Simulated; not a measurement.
[SiPH4]− (SMILES [SiH2-]P): the energy, rung by rung

The species is [SiPH4]− (6 atoms), meant as a singlet with charge -1. SMILES: `[SiH2-]P`. The coordinates come from a GFN2-xTB relaxation. This is one conformer, not always the lowest.

```xyz
6

Si    0.3577   -1.0198   -0.1326
P    -0.3552    1.0714    0.1326
H    -0.3871   -1.6006    1.0369
H    -0.6421   -1.4081   -1.1859
H     0.4074    1.5654   -0.8998
H     0.6193    1.3917    1.0488
```

Quantity: the energy change with the P2–H5 bond stretched from 1.375 to 1.719 Å, in eV. The values are calculated.

```csv
level,kind,program,value (eV),CPU time (all runs)
SVWN5/STO-3G (restricted),LDA,unnamed code,0.71,1.1 s
BLYP/STO-3G (restricted),GGA,unnamed code,0.59,1.6 s
PBE/STO-3G (restricted),GGA,unnamed code,0.64,1.6 s
r2SCAN/STO-3G (restricted),meta-GGA,unnamed code,0.74,3.4 s
BHLYP/STO-3G (restricted),global hybrid,unnamed code,0.94,1.7 s
wB97M-V/STO-3G (restricted),range-separated hybrid,unnamed code,0.86,19 s
B2PLYP/STO-3G (restricted),double hybrid,unnamed code,0.83,2.1 s
RPA@PBE/STO-3G (restricted),RPA,unnamed code,0.69,2.3 s
MP2/STO-3G (restricted),perturbation theory,unnamed code,0.90,0.24 s
CCSDTQ/STO-3G (restricted),coupled cluster or CI,unnamed code,0.74,6.7 s
```

Sets without diffuse functions describe the anion poorly. The first shape isn't each level's own minimum. The values span 0.59 to 0.94 eV. All rows use very small basis sets, so even the best lies far from the true value. Times are those of the runs behind each value, whatever else they computed, on shared processors: orders of magnitude only.

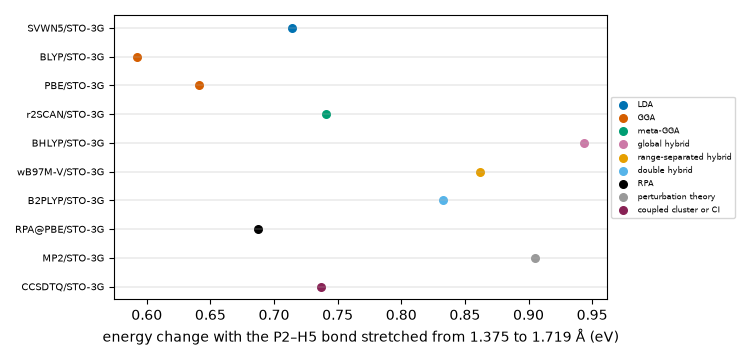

The values of the table, level by level.

Hardware used for the timed runs behind this: one thread of AMD EPYC 9R14 (Zen 4). The hosts were shared with other jobs. The program was a development build.
